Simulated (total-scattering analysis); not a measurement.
# Ripples in G(r) from a short Q range: liquid As₂Se₃

The sample is liquid As₂Se₃ at 800 K, 119 atoms in a periodic box. The method: ab initio molecular dynamics, DFT, PBE, plane waves, PAW, Langevin thermostat, no spin, fixed volume, run in the unnamed code. The density is 4.20 g/cm³, the mean pressure 1.1 GPa. All curves are averages over 1.8 ps. Such a short run of a small cell gives bond lengths well, but not slow rearrangements or the number of rare bonds. How it was made: a classical melt of B48O71 with the elements renamed and the cell rescaled, then run at 1240 K with the same functional and set to 800 K at once.

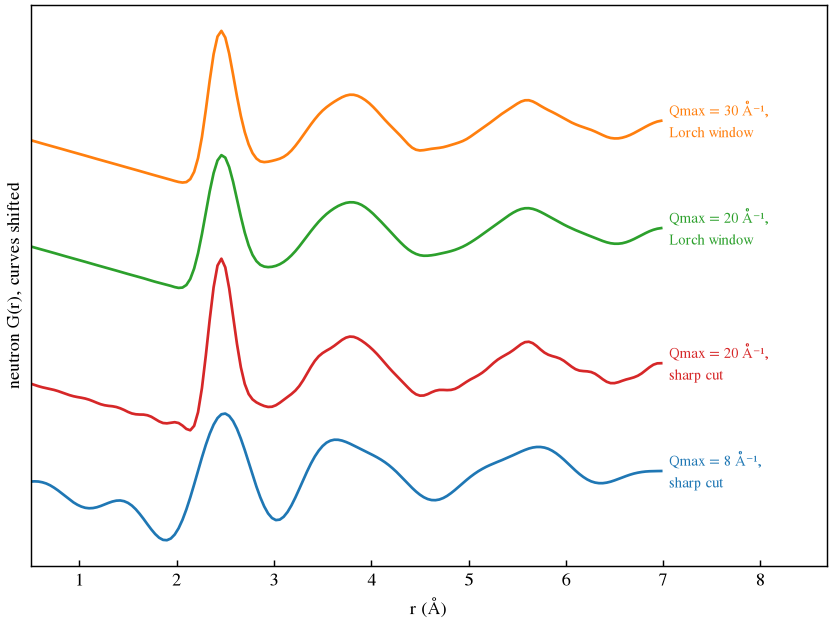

G(r) is the sine transform of Q(S(Q) − 1), and S(Q) is only known up to some Qmax. With a sharp cut and a larger Qmax narrow peaks get sharper: the one at 2.46 Å rises from 0.9 Å⁻² at 8 Å⁻¹ to 1.7 Å⁻² at 20 Å⁻¹. A sharp cut also leaves ripples where there are no pairs, well below the first peak at 2.46 Å. A Lorch window, which fades S(Q) − 1 out towards Qmax, takes most of them away and widens the peaks in return.

Values given without a source come from calculations.

Measured cost: 20 min on 1 × NVIDIA GB200 (shared by up to 3 runs) with 16 threads of Arm Neoverse V2, shared host (unnamed code, dynamics of 789 steps, PBE, As48Se71, 119 atoms, k-mesh 1×1×1, cutoff 420 eV).
